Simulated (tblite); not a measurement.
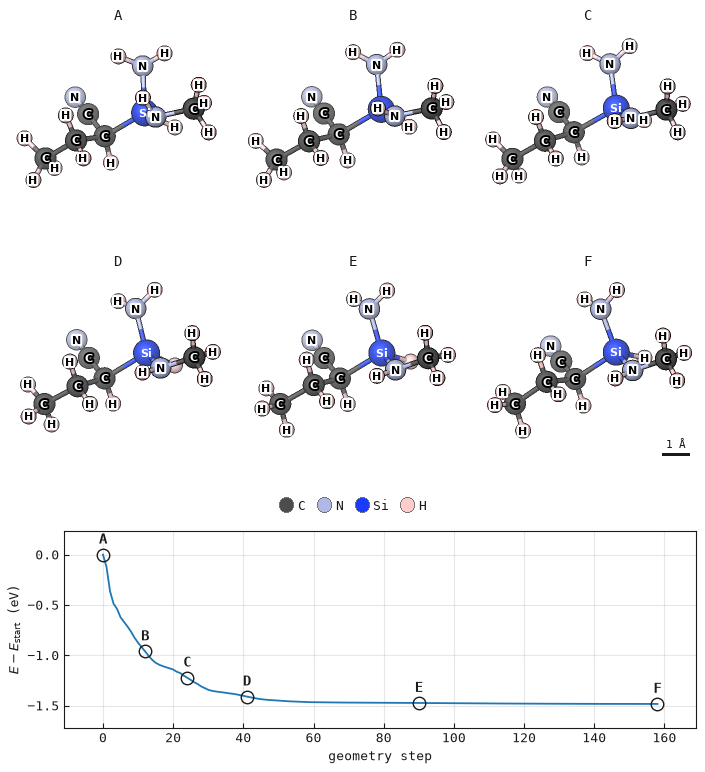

Frames of a relaxation of C₅H₁₃N₃Si, marked on the history of the run. Style: ball-and-stick. Shown from a free direction.

All numbers below come from GFN2-xTB geometry optimisation, gas phase (tblite). 

> What happens along the run?

The energy falls by 1.483 eV in 158 geometry steps. An H atom moves most after the best rigid fit: 1.34 Å. By element the largest moves are H 1.34 Å, N 0.61 Å, Si 0.30 Å, C 0.24 Å. Near-neighbour distances that change, for instance: C–Si 1.830 → 1.917 Å, N–Si 1.802 → 1.726 Å, N–Si 1.767 → 1.715 Å, C–C 1.476 → 1.425 Å. Among the angles between lasting bonds that change: Si–N–C 106.8° → 122.0°, Si–N–H 107.9° → 118.8°, Si–N–H 109.9° → 119.9°. Among other motions, groups turn about C–C by about 45°, C–Si by about 25°. Cost: 2.6 s on 1 thread of Arm Neoverse N1, on a shared host. From step 0 to 12: an H atom moves most (0.40 Å), energy −0.961 eV. From step 12 to 24: an H atom moves most (0.49 Å), energy −0.261 eV. From step 24 to 41: an H atom moves most (0.30 Å), energy −0.188 eV. From step 41 to 90: an H atom moves most (0.43 Å), energy −0.063 eV. From step 90 to 158: an H atom moves most (0.32 Å), energy −0.009 eV.
